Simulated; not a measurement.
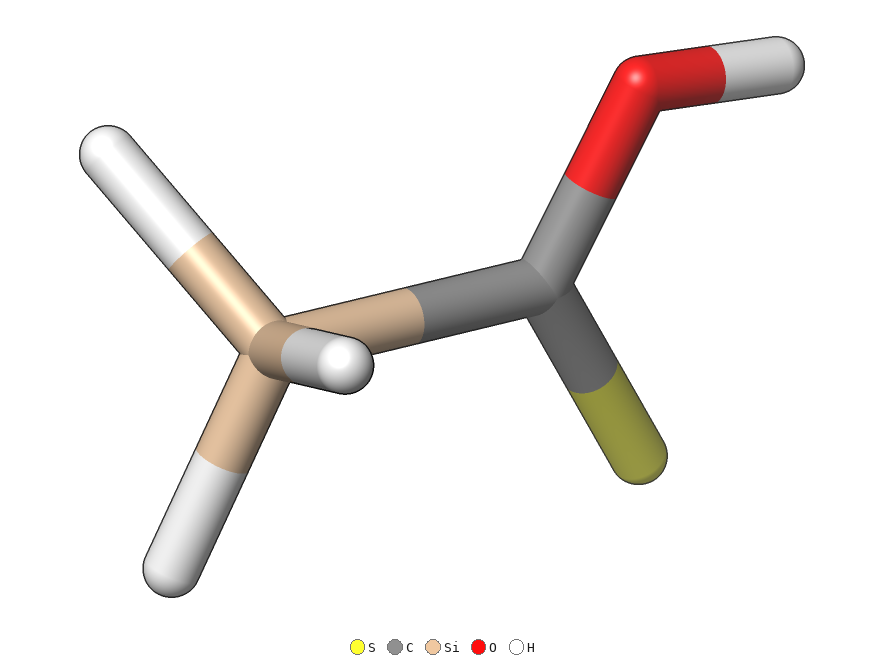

The picture shows a molecular structure as a stick model.

The geometry was computed by an optimisation with PBE0-D4/def2-TZVP.

What is the molecular formula?

Answer. CH₄OSSi, 8 atoms: 1 carbon, 4 hydrogen, 1 oxygen, 1 sulfur and 1 silicon.

How many bonds of each kind are drawn?

Answer. 3 Si–H, 1 C–S, 1 C–Si, 1 O–H, 1 C–O. Sticks follow a distance rule.

The PBE0-D4/def2-TZVP relaxation behind this (8 atoms in its input) took 16 s of wall time on 4 threads of Arm Neoverse V1. The host was shared, so the time is rough. The program was a development build.
